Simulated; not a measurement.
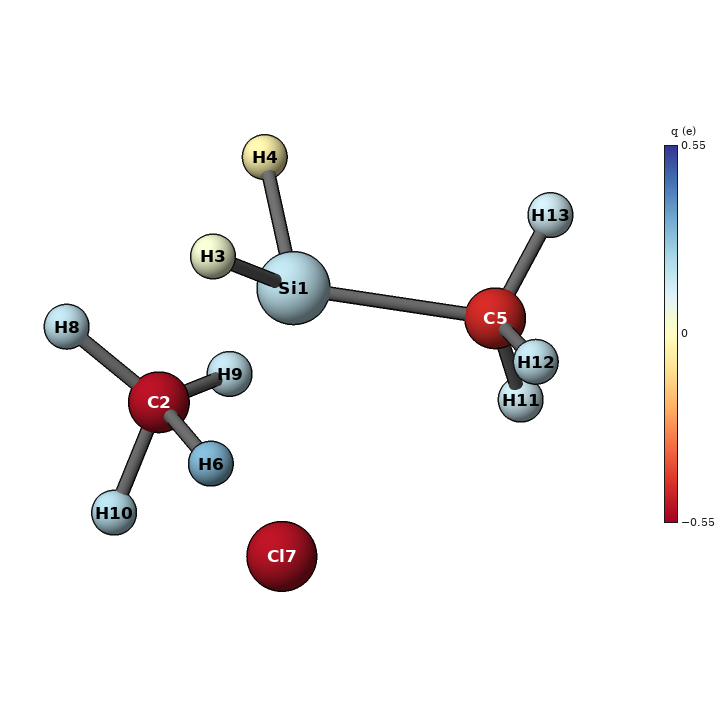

Atoms are coloured by their Mulliken charges. The geometry was computed by a saddle-point search with PBE0-D4/def2-TZVP. Level of theory: RKS PBE0-D4/def2-TZVP.

Give the Mulliken charges atom by atom.

```json
{"atom": "Si1", "value (e)": "0.18"}
{"atom": "C2", "value (e)": "−0.51"}
{"atom": "H3", "value (e)": "0.03"}
{"atom": "H4", "value (e)": "−0.04"}
{"atom": "C5", "value (e)": "−0.45"}
{"atom": "H6", "value (e)": "0.29"}
{"atom": "Cl7", "value (e)": "−0.50"}
{"atom": "H8", "value (e)": "0.17"}
{"atom": "H9", "value (e)": "0.17"}
{"atom": "H10", "value (e)": "0.19"}
{"atom": "H11", "value (e)": "0.15"}
{"atom": "H12", "value (e)": "0.17"}
{"atom": "H13", "value (e)": "0.14"}
```

Mulliken values depend strongly on the basis set and can even reverse the polarity of a bond.

Run time: the PBE0-D4/def2-TZVP vibrational analysis behind this (13 atoms in its input) needed 86 s on 8 threads of Arm Neoverse V2. The host was shared, so the time is rough. The program was a development build.
